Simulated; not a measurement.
# CuH4NO: what the fields show

Input

```
crystal:
  periodic: [false, false, false]
  atoms:
    - {symbol: Cu, position_ang: [-0.033022, 0.060314, -0.689315]}
    - {symbol: N, position_ang: [-0.062211, 0.089116, 1.218326]}
    - {symbol: H, position_ang: [-0.492188, 0.945951, 1.561151]}
    - {symbol: H, position_ang: [0.875496, 0.042281, 1.610421]}
    - {symbol: H, position_ang: [-0.593154, -0.690600, 1.599727]}
    - {symbol: O, position_ang: [-0.078847, 0.152486, -2.457399]}
    - {symbol: H, position_ang: [0.383926, -0.599558, -2.842901]}
basis:
  gaussian: {orbitals: def2-TZVP, initial_orbitals: start.molden}
hamiltonian: {xc: pbe0, dispersion: d4}
scf: {omitted_lower_state_checks: [starts]}
output: {orbitals: {seedname: orbitals}}
```

Command:

```sh
dft run in.yaml --threads 4 --pin off --events-out ev --progress --plain --max-ram 3916MiB
```

Geometry: r2SCAN-D4/def2-TZVP.

Theory: RKS PBE0-D4/def2-TZVP.

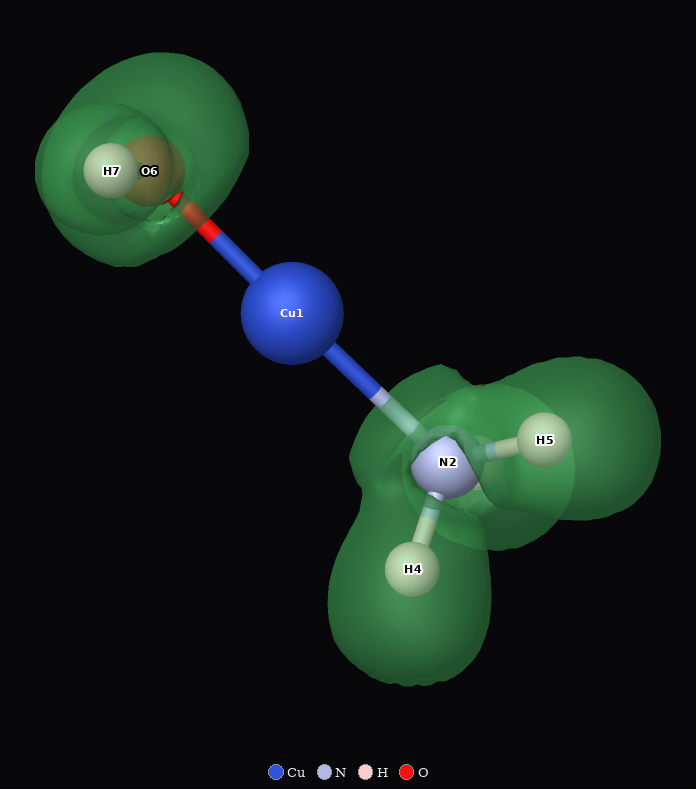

Figure 1. Isosurface of the electron localisation function at 0.75 (green), seen at an oblique angle. Core shells and regions of very low density are left out.

> Identify the bonds, lone pairs and shells in this picture.

At this value the surface marks out one joined region spread over several atoms (H, N), in which their bonds and any lone pairs are merged and one joined region spread over several atoms (H, O), in which their bonds and any lone pairs are merged. Along the contacts the grid gives the following. Cu–O (1.77 Å): the ELF peaks at about 0.85 in the valence shell of O, 0.6 Å from its nucleus, and is about 0.25 at the midpoint. Cu–N (1.91 Å): the ELF peaks at about 0.95 in the valence shell of N, 0.6 Å from its nucleus, and is about 0.25 at the midpoint.

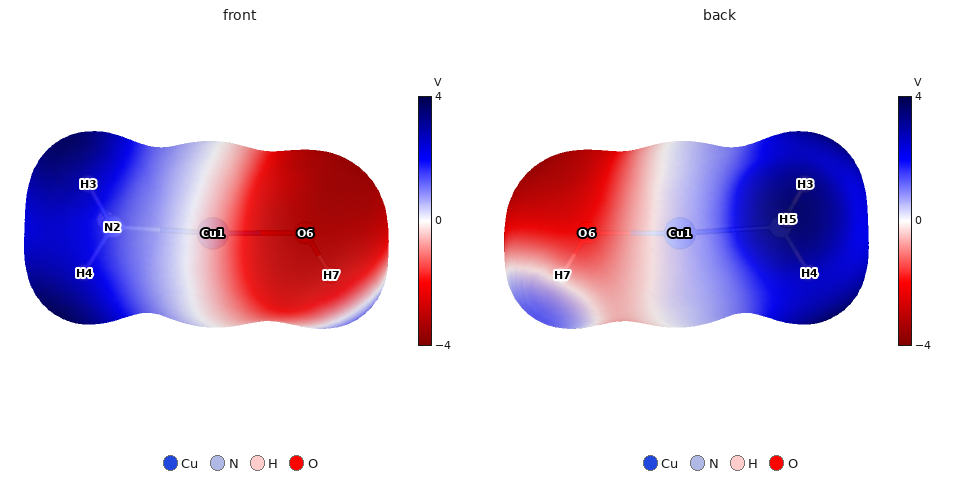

Figure 2. The molecular electrostatic potential painted on the density surface at 0.004 e/bohr³, seen from the front and from behind; red is negative and blue positive.

> Where is the surface potential most negative and most positive?

The most negative region (about −3.5 V) lies over O6, the most positive (about +3.8 V) over H3, H4 and H5. O6 is a likely acceptor of a hydrogen bond.

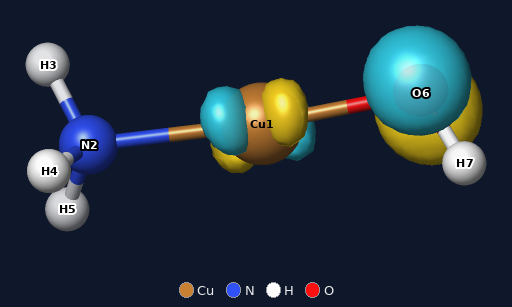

Figure 3. The HOMO at ±0.3 Å⁻³ᐟ² (yellow and cyan are the two phases), seen at a tilt.

> What is the character of this orbital?

By Hirshfeld shares it lies mainly on O6 (about 65 %) and Cu1 (about 30 %). Its energy is −5.63 eV.

The PBE0-D4/def2-TZVP single point behind this (7 atoms in its input) took 0.8 s of wall time on 4 threads of AMD EPYC 9B14. The host was shared with other jobs. The program was a development build.
